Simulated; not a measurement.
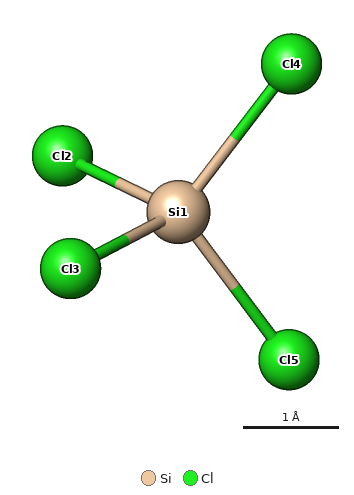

*The input geometry (ball-and-stick view, seen at a tilt; atoms are numbered from 1 in the order of the input).*

**SiCl4: molecular dynamics (part 1 of 5)**

The run: molecular dynamics of SiCl4. Method and program: RKS r2SCAN-D4/def2-SVP.

It belongs to a series of runs on one base structure; here: dynamics from the start. Figures and captions count atoms from 1; the log counts them from 0 in places.

Input file
```yaml
crystal:
  periodic: [false, false, false]
  atoms:
    - { symbol: Si, position_ang: [0.000479, 0.0, 0.000365] }
    - { symbol: Cl, position_ang: [0.000147, 0.0, 2.040579] }
    - { symbol: Cl, position_ang: [1.924144, 0.0, -0.679385] }
    - { symbol: Cl, position_ang: [-0.961285, 1.665827, -0.679729] }
    - { symbol: Cl, position_ang: [-0.961285, -1.665827, -0.679729] }
basis:
  gaussian: { orbitals: def2-SVP }
hamiltonian:
  xc: r2scan
  dispersion: d4
md:
  timestep: 2.0
  n_steps: 166
  ensemble: nvt_langevin
  temperature: 300.0
  initial_velocities: maxwell_boltzmann
  seed: 280425
  friction: 0.01
  temperature_schedule:
    - { n_steps: 41, end_temperature: 300.0 }
    - { n_steps: 125, end_temperature: 75.0 }
```

Launched with:
```bash
dft run input.yaml --threads 4 --pin off --max-ram 5120MiB --backend cpu --events-out ev --progress --plain --runs-dir out
```

The program's output
```
Engine: dft, x86_64-unknown-linux-gnu
Functional definition: r2SCAN
  parameter k0 = 0.174
  parameter k1 = 0.065
  parameter a1 = 4.9479
  exchange = r2scan_x(k0 = k0, k1 = k1, a1 = a1)
  correlation = r2scan_c
976 factors; their error is unknown
mean field evaluation 1: about -57951.5053 eV, gradient 1.5e1 eV
mean field evaluation 2: about -57951.1987 eV, gradient 1.8e1 eV
mean field evaluation 4: about -57952.0237 eV, gradient 1.8e-1 eV
mean field evaluation 8: about -57951.9342 eV, gradient 5.0e-2 eV
mean field evaluation 16: about -57951.9342 eV, gradient 8.1e-6 eV
mean field -57951.93422018 eV, -2129.6943013598 hartree, gradient 8.1e-6 eV, S^2 0.000000; 0 other end points of the search recorded, 0 dependent functions left out
the calculation of the forces begins
reference -57951.93422573 eV, -2129.6943015636 hartree; 41, 41 occupied and 49, 49 virtual orbitals, 976 factors
md step     0: t =     0.00 fs  T =   240.0 K (target 300.0 K)  F+E_penalty+E_count = -57951.99264330 eV  E_kin = 0.155112 eV  (27 SCF iters)
these checks for a lower state are left out or cut short: starts, cluster_reference, orbital_swaps, neighbouring_geometries, increment
976 factors; their error is unknown
mean field -57951.93232406 eV, -2129.6942316786 hartree, gradient 6.3e-6 eV, S^2 0.000000; 0 other end points of the search recorded, 0 dependent functions left out
the calculation of the forces begins
reference -57951.93232961 eV, -2129.6942318824 hartree; 41, 41 occupied and 49, 49 virtual orbitals, 976 factors
md step     1: t =     2.00 fs  T =   261.0 K (target 300.0 K)  F+E_penalty+E_count = -57951.99076907 eV  E_kin = 0.168670 eV  (28 SCF iters)
[... from here on the SCF iterations and repeated set-up lines of each step are left out, up to the last step ...]
md step     2: t =     4.00 fs  T =   259.0 K (target 300.0 K)  F+E_penalty+E_count = -57951.98573319 eV  E_kin = 0.167395 eV  (28 SCF iters)
md step     3: t =     6.00 fs  T =   292.0 K (target 300.0 K)  F+E_penalty+E_count = -57951.97834223 eV  E_kin = 0.188702 eV  (29 SCF iters)
md step     4: t =     8.00 fs  T =   374.7 K (target 300.0 K)  F+E_penalty+E_count = -57951.96821236 eV  E_kin = 0.242169 eV  (28 SCF iters)
md step     5: t =    10.00 fs  T =   317.6 K (target 300.0 K)  F+E_penalty+E_count = -57951.95744986 eV  E_kin = 0.205272 eV  (29 SCF iters)
md step     6: t =    12.00 fs  T =   357.9 K (target 300.0 K)  F+E_penalty+E_count = -57951.94909246 eV  E_kin = 0.231318 eV  (29 SCF iters)
md step     7: t =    14.00 fs  T =   406.0 K (target 300.0 K)  F+E_penalty+E_count = -57951.94121617 eV  E_kin = 0.262375 eV  (29 SCF iters)
md step     8: t =    16.00 fs  T =   313.5 K (target 300.0 K)  F+E_penalty+E_count = -57951.93313336 eV  E_kin = 0.202621 eV  (29 SCF iters)
md step     9: t =    18.00 fs  T =   360.3 K (target 300.0 K)  F+E_penalty+E_count = -57951.92720979 eV  E_kin = 0.232866 eV  (29 SCF iters)
md step    10: t =    20.00 fs  T =   419.0 K (target 300.0 K)  F+E_penalty+E_count = -57951.92393593 eV  E_kin = 0.270791 eV  (29 SCF iters)
md step    11: t =    22.00 fs  T =   477.4 K (target 300.0 K)  F+E_penalty+E_count = -57951.91984947 eV  E_kin = 0.308542 eV  (28 SCF iters)
md step    12: t =    24.00 fs  T =   508.4 K (target 300.0 K)  F+E_penalty+E_count = -57951.91207341 eV  E_kin = 0.328571 eV  (29 SCF iters)
md step    13: t =    26.00 fs  T =   434.6 K (target 300.0 K)  F+E_penalty+E_count = -57951.90062362 eV  E_kin = 0.280863 eV  (29 SCF iters)
md step    14: t =    28.00 fs  T =   396.5 K (target 300.0 K)  F+E_penalty+E_count = -57951.88638562 eV  E_kin = 0.256265 eV  (28 SCF iters)
md step    15: t =    30.00 fs  T =   346.3 K (target 300.0 K)  F+E_penalty+E_count = -57951.87218776 eV  E_kin = 0.223832 eV  (29 SCF iters)
md step    16: t =    32.00 fs  T =   333.1 K (target 300.0 K)  F+E_penalty+E_count = -57951.85861395 eV  E_kin = 0.215286 eV  (29 SCF iters)
md step    17: t =    34.00 fs  T =   217.4 K (target 300.0 K)  F+E_penalty+E_count = -57951.84514589 eV  E_kin = 0.140494 eV  (28 SCF iters)
md step    18: t =    36.00 fs  T =   179.4 K (target 300.0 K)  F+E_penalty+E_count = -57951.83466932 eV  E_kin = 0.115966 eV  (27 SCF iters)
md step    19: t =    38.00 fs  T =   167.0 K (target 300.0 K)  F+E_penalty+E_count = -57951.82909924 eV  E_kin = 0.107909 eV  (28 SCF iters)
md step    20: t =    40.00 fs  T =   173.5 K (target 300.0 K)  F+E_penalty+E_count = -57951.82970701 eV  E_kin = 0.112143 eV  (29 SCF iters)
md step    21: t =    42.00 fs  T =   205.0 K (target 300.0 K)  F+E_penalty+E_count = -57951.83779631 eV  E_kin = 0.132522 eV  (29 SCF iters)
md step    22: t =    44.00 fs  T =   228.2 K (target 300.0 K)  F+E_penalty+E_count = -57951.84970849 eV  E_kin = 0.147488 eV  (29 SCF iters)
md step    23: t =    46.00 fs  T =   259.0 K (target 300.0 K)  F+E_penalty+E_count = -57951.85826652 eV  E_kin = 0.167411 eV  (29 SCF iters)
md step    24: t =    48.00 fs  T =   271.7 K (target 300.0 K)  F+E_penalty+E_count = -57951.86270995 eV  E_kin = 0.175604 eV  (29 SCF iters)
md step    25: t =    50.00 fs  T =   274.0 K (target 300.0 K)  F+E_penalty+E_count = -57951.86167975 eV  E_kin = 0.177102 eV  (28 SCF iters)
md step    26: t =    52.00 fs  T =   273.0 K (target 300.0 K)  F+E_penalty+E_count = -57951.85532306 eV  E_kin = 0.176462 eV  (28 SCF iters)
md step    27: t =    54.00 fs  T =   238.8 K (target 300.0 K)  F+E_penalty+E_count = -57951.84535362 eV  E_kin = 0.154319 eV  (28 SCF iters)
md step    28: t =    56.00 fs  T =   206.9 K (target 300.0 K)  F+E_penalty+E_count = -57951.83277486 eV  E_kin = 0.133699 eV  (28 SCF iters)
md step    29: t =    58.00 fs  T =   232.0 K (target 300.0 K)  F+E_penalty+E_count = -57951.81780120 eV  E_kin = 0.149968 eV  (29 SCF iters)
md step    30: t =    60.00 fs  T =   176.3 K (target 300.0 K)  F+E_penalty+E_count = -57951.80282164 eV  E_kin = 0.113953 eV  (29 SCF iters)
md step    31: t =    62.00 fs  T =   168.2 K (target 300.0 K)  F+E_penalty+E_count = -57951.78956034 eV  E_kin = 0.108692 eV  (29 SCF iters)
md step    32: t =    64.00 fs  T =   161.0 K (target 300.0 K)  F+E_penalty+E_count = -57951.77896498 eV  E_kin = 0.104063 eV  (29 SCF iters)
md step    33: t =    66.00 fs  T =   155.8 K (target 300.0 K)  F+E_penalty+E_count = -57951.77378262 eV  E_kin = 0.100691 eV  (29 SCF iters)
md step    34: t =    68.00 fs  T =   138.4 K (target 300.0 K)  F+E_penalty+E_count = -57951.77116048 eV  E_kin = 0.089453 eV  (29 SCF iters)
md step    35: t =    70.00 fs  T =   127.4 K (target 300.0 K)  F+E_penalty+E_count = -57951.77027367 eV  E_kin = 0.082343 eV  (29 SCF iters)
md step    36: t =    72.00 fs  T =   159.5 K (target 300.0 K)  F+E_penalty+E_count = -57951.77360087 eV  E_kin = 0.103098 eV  (29 SCF iters)
md step    37: t =    74.00 fs  T =   132.6 K (target 300.0 K)  F+E_penalty+E_count = -57951.78113268 eV  E_kin = 0.085702 eV  (26 SCF iters)
md step    38: t =    76.00 fs  T =   179.7 K (target 300.0 K)  F+E_penalty+E_count = -57951.79218032 eV  E_kin = 0.116135 eV  (29 SCF iters)
md step    39: t =    78.00 fs  T =   217.6 K (target 300.0 K)  F+E_penalty+E_count = -57951.80288436 eV  E_kin = 0.140649 eV  (29 SCF iters)
md step    40: t =    80.00 fs  T =   260.6 K (target 300.0 K)  F+E_penalty+E_count = -57951.80970634 eV  E_kin = 0.168451 eV  (29 SCF iters)
md step    41: t =    82.00 fs  T =   255.0 K (target 300.0 K)  F+E_penalty+E_count = -57951.80877166 eV  E_kin = 0.164803 eV  (29 SCF iters)
md step    42: t =    84.00 fs  T =   251.1 K (target 299.1 K)  F+E_penalty+E_count = -57951.79869766 eV  E_kin = 0.162284 eV  (29 SCF iters)
md step    43: t =    86.00 fs  T =   309.5 K (target 297.3 K)  F+E_penalty+E_count = -57951.78117974 eV  E_kin = 0.200027 eV  (29 SCF iters)
md step    44: t =    88.00 fs  T =   263.8 K (target 295.5 K)  F+E_penalty+E_count = -57951.76184499 eV  E_kin = 0.170495 eV  (29 SCF iters)
md step    45: t =    90.00 fs  T =   271.6 K (target 293.7 K)  F+E_penalty+E_count = -57951.74524833 eV  E_kin = 0.175529 eV  (29 SCF iters)
md step    46: t =    92.00 fs  T =   236.7 K (target 291.9 K)  F+E_penalty+E_count = -57951.73423982 eV  E_kin = 0.152952 eV  (29 SCF iters)
md step    47: t =    94.00 fs  T =   282.6 K (target 290.1 K)  F+E_penalty+E_count = -57951.73396546 eV  E_kin = 0.182618 eV  (29 SCF iters)
md step    48: t =    96.00 fs  T =   320.9 K (target 288.3 K)  F+E_penalty+E_count = -57951.74510576 eV  E_kin = 0.207413 eV  (29 SCF iters)
md step    49: t =    98.00 fs  T =   368.6 K (target 286.5 K)  F+E_penalty+E_count = -57951.76315019 eV  E_kin = 0.238251 eV  (29 SCF iters)
md step    50: t =   100.00 fs  T =   392.2 K (target 284.7 K)  F+E_penalty+E_count = -57951.78404097 eV  E_kin = 0.253509 eV  (29 SCF iters)
md step    51: t =   102.00 fs  T =   436.8 K (target 282.9 K)  F+E_penalty+E_count = -57951.80811862 eV  E_kin = 0.282305 eV  (29 SCF iters)
md step    52: t =   104.00 fs  T =   462.5 K (target 281.1 K)  F+E_penalty+E_count = -57951.83351930 eV  E_kin = 0.298895 eV  (29 SCF iters)
md step    53: t =   106.00 fs  T =   481.0 K (target 279.3 K)  F+E_penalty+E_count = -57951.85513564 eV  E_kin = 0.310900 eV  (29 SCF iters)
md step    54: t =   108.00 fs  T =   443.6 K (target 277.5 K)  F+E_penalty+E_count = -57951.86959579 eV  E_kin = 0.286684 eV  (29 SCF iters)
md step    55: t =   110.00 fs  T =   432.8 K (target 275.7 K)  F+E_penalty+E_count = -57951.87689690 eV  E_kin = 0.279736 eV  (26 SCF iters)
md step    56: t =   112.00 fs  T =   395.0 K (target 273.9 K)  F+E_penalty+E_count = -57951.87963968 eV  E_kin = 0.255301 eV  (29 SCF iters)
md step    57: t =   114.00 fs  T =   363.7 K (target 272.1 K)  F+E_penalty+E_count = -57951.88149281 eV  E_kin = 0.235059 eV  (29 SCF iters)
md step    58: t =   116.00 fs  T =   413.3 K (target 270.3 K)  F+E_penalty+E_count = -57951.88518723 eV  E_kin = 0.267122 eV  (28 SCF iters)
md step    59: t =   118.00 fs  T =   422.6 K (target 268.5 K)  F+E_penalty+E_count = -57951.89160991 eV  E_kin = 0.273146 eV  (29 SCF iters)
md step    60: t =   120.00 fs  T =   463.9 K (target 266.7 K)  F+E_penalty+E_count = -57951.89961019 eV  E_kin = 0.299824 eV  (29 SCF iters)
md step    61: t =   122.00 fs  T =   442.2 K (target 264.9 K)  F+E_penalty+E_count = -57951.90709315 eV  E_kin = 0.285786 eV  (28 SCF iters)
md step    62: t =   124.00 fs  T =   483.5 K (target 263.1 K)  F+E_penalty+E_count = -57951.91351731 eV  E_kin = 0.312457 eV  (29 SCF iters)
md step    63: t =   126.00 fs  T =   493.7 K (target 261.3 K)  F+E_penalty+E_count = -57951.91953637 eV  E_kin = 0.319101 eV  (29 SCF iters)
md step    64: t =   128.00 fs  T =   463.6 K (target 259.5 K)  F+E_penalty+E_count = -57951.92511114 eV  E_kin = 0.299641 eV  (29 SCF iters)
md step    65: t =   130.00 fs  T =   464.8 K (target 257.7 K)  F+E_penalty+E_count = -57951.92759473 eV  E_kin = 0.300411 eV  (29 SCF iters)
md step    66: t =   132.00 fs  T =   496.1 K (target 255.9 K)  F+E_penalty+E_count = -57951.92478033 eV  E_kin = 0.320611 eV  (28 SCF iters)
md step    67: t =   134.00 fs  T =   495.8 K (target 254.1 K)  F+E_penalty+E_count = -57951.92135645 eV  E_kin = 0.320459 eV  (29 SCF iters)
md step    68: t =   136.00 fs  T =   445.1 K (target 252.3 K)  F+E_penalty+E_count = -57951.91864018 eV  E_kin = 0.287664 eV  (28 SCF iters)
md step    69: t =   138.00 fs  T =   410.9 K (target 250.5 K)  F+E_penalty+E_count = -57951.91822718 eV  E_kin = 0.265575 eV  (29 SCF iters)
md step    70: t =   140.00 fs  T =   473.6 K (target 248.7 K)  F+E_penalty+E_count = -57951.92217079 eV  E_kin = 0.306070 eV  (29 SCF iters)
md step    71: t =   142.00 fs  T =   512.1 K (target 246.9 K)  F+E_penalty+E_count = -57951.92842664 eV  E_kin = 0.330952 eV  (29 SCF iters)
md step    72: t =   144.00 fs  T =   433.0 K (target 245.1 K)  F+E_penalty+E_count = -57951.93344102 eV  E_kin = 0.279818 eV  (29 SCF iters)
md step    73: t =   146.00 fs  T =   434.1 K (target 243.3 K)  F+E_penalty+E_count = -57951.93526175 eV  E_kin = 0.280588 eV  (29 SCF iters)
md step    74: t =   148.00 fs  T =   373.3 K (target 241.5 K)  F+E_penalty+E_count = -57951.93198105 eV  E_kin = 0.241259 eV  (26 SCF iters)
md step    75: t =   150.00 fs  T =   301.9 K (target 239.7 K)  F+E_penalty+E_count = -57951.92435012 eV  E_kin = 0.195100 eV  (28 SCF iters)
md step    76: t =   152.00 fs  T =   271.9 K (target 237.9 K)  F+E_penalty+E_count = -57951.91558685 eV  E_kin = 0.175712 eV  (28 SCF iters)
md step    77: t =   154.00 fs  T =   247.6 K (target 236.1 K)  F+E_penalty+E_count = -57951.90583016 eV  E_kin = 0.159993 eV  (28 SCF iters)
md step    78: t =   156.00 fs  T =   257.6 K (target 234.3 K)  F+E_penalty+E_count = -57951.89449702 eV  E_kin = 0.166484 eV  (28 SCF iters)
md step    79: t =   158.00 fs  T =   234.4 K (target 232.5 K)  F+E_penalty+E_count = -57951.88302553 eV  E_kin = 0.151470 eV  (28 SCF iters)
md step    80: t =   160.00 fs  T =   228.9 K (target 230.7 K)  F+E_penalty+E_count = -57951.87368851 eV  E_kin = 0.147950 eV  (28 SCF iters)
md step    81: t =   162.00 fs  T =   236.4 K (target 228.9 K)  F+E_penalty+E_count = -57951.86717571 eV  E_kin = 0.152773 eV  (28 SCF iters)
md step    82: t =   164.00 fs  T =   259.8 K (target 227.1 K)  F+E_penalty+E_count = -57951.86189946 eV  E_kin = 0.167898 eV  (27 SCF iters)
md step    83: t =   166.00 fs  T =   259.5 K (target 225.3 K)  F+E_penalty+E_count = -57951.85766617 eV  E_kin = 0.167700 eV  (27 SCF iters)
md step    84: t =   168.00 fs  T =   283.8 K (target 223.5 K)  F+E_penalty+E_count = -57951.85648467 eV  E_kin = 0.183445 eV  (27 SCF iters)
md step    85: t =   170.00 fs  T =   257.0 K (target 221.7 K)  F+E_penalty+E_count = -57951.85687352 eV  E_kin = 0.166084 eV  (27 SCF iters)
md step    86: t =   172.00 fs  T =   186.6 K (target 219.9 K)  F+E_penalty+E_count = -57951.85865856 eV  E_kin = 0.120611 eV  (27 SCF iters)
md step    87: t =   174.00 fs  T =   237.1 K (target 218.1 K)  F+E_penalty+E_count = -57951.86304743 eV  E_kin = 0.153220 eV  (26 SCF iters)
md step    88: t =   176.00 fs  T =   267.5 K (target 216.3 K)  F+E_penalty+E_count = -57951.87151481 eV  E_kin = 0.172859 eV  (27 SCF iters)
md step    89: t =   178.00 fs  T =   299.2 K (target 214.5 K)  F+E_penalty+E_count = -57951.88169826 eV  E_kin = 0.193398 eV  (27 SCF iters)
md step    90: t =   180.00 fs  T =   315.4 K (target 212.7 K)  F+E_penalty+E_count = -57951.88783514 eV  E_kin = 0.203825 eV  (28 SCF iters)
md step    91: t =   182.00 fs  T =   243.8 K (target 210.9 K)  F+E_penalty+E_count = -57951.88832091 eV  E_kin = 0.157561 eV  (27 SCF iters)
md step    92: t =   184.00 fs  T =   240.1 K (target 209.1 K)  F+E_penalty+E_count = -57951.88333230 eV  E_kin = 0.155175 eV  (27 SCF iters)
md step    93: t =   186.00 fs  T =   234.9 K (target 207.3 K)  F+E_penalty+E_count = -57951.87402965 eV  E_kin = 0.151797 eV  (26 SCF iters)
md step    94: t =   188.00 fs  T =   238.7 K (target 205.5 K)  F+E_penalty+E_count = -57951.86145392 eV  E_kin = 0.154256 eV  (29 SCF iters)
md step    95: t =   190.00 fs  T =   237.3 K (target 203.7 K)  F+E_penalty+E_count = -57951.84668306 eV  E_kin = 0.153363 eV  (28 SCF iters)
md step    96: t =   192.00 fs  T =   213.2 K (target 201.9 K)  F+E_penalty+E_count = -57951.83334457 eV  E_kin = 0.137783 eV  (29 SCF iters)
md step    97: t =   194.00 fs  T =   166.0 K (target 200.1 K)  F+E_penalty+E_count = -57951.82323562 eV  E_kin = 0.107310 eV  (28 SCF iters)
md step    98: t =   196.00 fs  T =   173.3 K (target 198.3 K)  F+E_penalty+E_count = -57951.81944104 eV  E_kin = 0.111986 eV  (29 SCF iters)
md step    99: t =   198.00 fs  T =   214.6 K (target 196.5 K)  F+E_penalty+E_count = -57951.82434866 eV  E_kin = 0.138676 eV  (28 SCF iters)
md step   100: t =   200.00 fs  T =   235.5 K (target 194.7 K)  F+E_penalty+E_count = -57951.83565424 eV  E_kin = 0.152193 eV  (28 SCF iters)
md step   101: t =   202.00 fs  T =   252.3 K (target 192.9 K)  F+E_penalty+E_count = -57951.84965738 eV  E_kin = 0.163055 eV  (28 SCF iters)
md step   102: t =   204.00 fs  T =   252.0 K (target 191.1 K)  F+E_penalty+E_count = -57951.86242930 eV  E_kin = 0.162856 eV  (29 SCF iters)
md step   103: t =   206.00 fs  T =   260.8 K (target 189.3 K)  F+E_penalty+E_count = -57951.86945530 eV  E_kin = 0.168586 eV  (28 SCF iters)
md step   104: t =   208.00 fs  T =   284.8 K (target 187.5 K)  F+E_penalty+E_count = -57951.86819506 eV  E_kin = 0.184041 eV  (29 SCF iters)
md step   105: t =   210.00 fs  T =   287.1 K (target 185.7 K)  F+E_penalty+E_count = -57951.85800626 eV  E_kin = 0.185581 eV  (28 SCF iters)
md step   106: t =   212.00 fs  T =   250.7 K (target 183.9 K)  F+E_penalty+E_count = -57951.84059027 eV  E_kin = 0.162014 eV  (29 SCF iters)
md step   107: t =   214.00 fs  T =   214.1 K (target 182.1 K)  F+E_penalty+E_count = -57951.82097119 eV  E_kin = 0.138350 eV  (28 SCF iters)
md step   108: t =   216.00 fs  T =   182.2 K (target 180.3 K)  F+E_penalty+E_count = -57951.80486467 eV  E_kin = 0.117755 eV  (29 SCF iters)
md step   109: t =   218.00 fs  T =   166.5 K (target 178.5 K)  F+E_penalty+E_count = -57951.79729422 eV  E_kin = 0.107630 eV  (29 SCF iters)
md step   110: t =   220.00 fs  T =   195.3 K (target 176.7 K)  F+E_penalty+E_count = -57951.79998332 eV  E_kin = 0.126221 eV  (29 SCF iters)
md step   111: t =   222.00 fs  T =   216.9 K (target 174.9 K)  F+E_penalty+E_count = -57951.81075547 eV  E_kin = 0.140182 eV  (29 SCF iters)
md step   112: t =   224.00 fs  T =   269.3 K (target 173.1 K)  F+E_penalty+E_count = -57951.82657612 eV  E_kin = 0.174054 eV  (27 SCF iters)
md step   113: t =   226.00 fs  T =   270.3 K (target 171.3 K)  F+E_penalty+E_count = -57951.84369170 eV  E_kin = 0.174666 eV  (29 SCF iters)
md step   114: t =   228.00 fs  T =   291.8 K (target 169.5 K)  F+E_penalty+E_count = -57951.86077901 eV  E_kin = 0.188603 eV  (29 SCF iters)
md step   115: t =   230.00 fs  T =   333.7 K (target 167.7 K)  F+E_penalty+E_count = -57951.87713636 eV  E_kin = 0.215681 eV  (28 SCF iters)
md step   116: t =   232.00 fs  T =   368.8 K (target 165.9 K)  F+E_penalty+E_count = -57951.89058766 eV  E_kin = 0.238339 eV  (28 SCF iters)
md step   117: t =   234.00 fs  T =   395.9 K (target 164.1 K)  F+E_penalty+E_count = -57951.89897298 eV  E_kin = 0.255839 eV  (28 SCF iters)
```

Timing: the r2SCAN-D4/def2-SVP dynamics run behind this (5 atoms in its input) took 3.8 min of wall time on 4 threads of AMD EPYC 7B13 (Zen 3), with a peak memory of 0.19 GiB. The host was shared, so the time is rough. The program was a development build.
